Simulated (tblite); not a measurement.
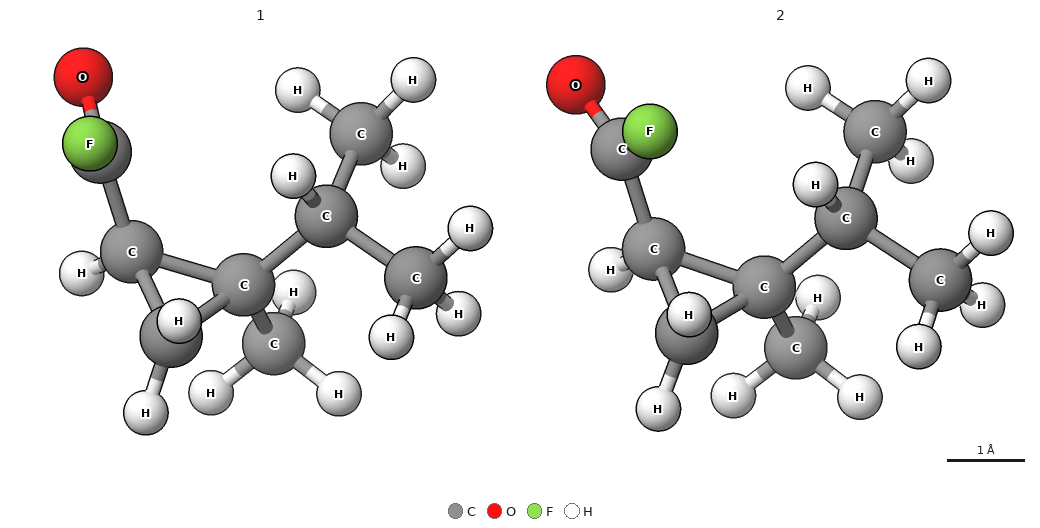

Two geometries of C₈H₁₃FO, drawn at one scale. One is the start of a relaxation, the other its converged end. A ball-and-stick model, seen at a tilt.

Level of theory: GFN2-xTB geometry optimisation, gas phase (tblite 0.8.0). 

Q: Which of the two is the end point?

A: Structure 2 is the relaxed one. The F atom moves most after the best rigid fit: 0.57 Å. Largest moves by element: F 0.57 Å, O 0.37 Å, H 0.23 Å, C 0.16 Å. Among the contacts that change: C–F 1.330 → 1.375 Å, C–O 1.222 → 1.185 Å, C–C 1.487 → 1.456 Å, C–C 1.506 → 1.488 Å. Among the angles between lasting bonds that change: C–C–O 122.4° → 128.7°, C–C–F 119.0° → 113.2°, C–C–H 117.7° → 115.1°. Groups turn about C–C by about 30°. The energy falls by 5.23 kcal/mol in 114 geometry steps.
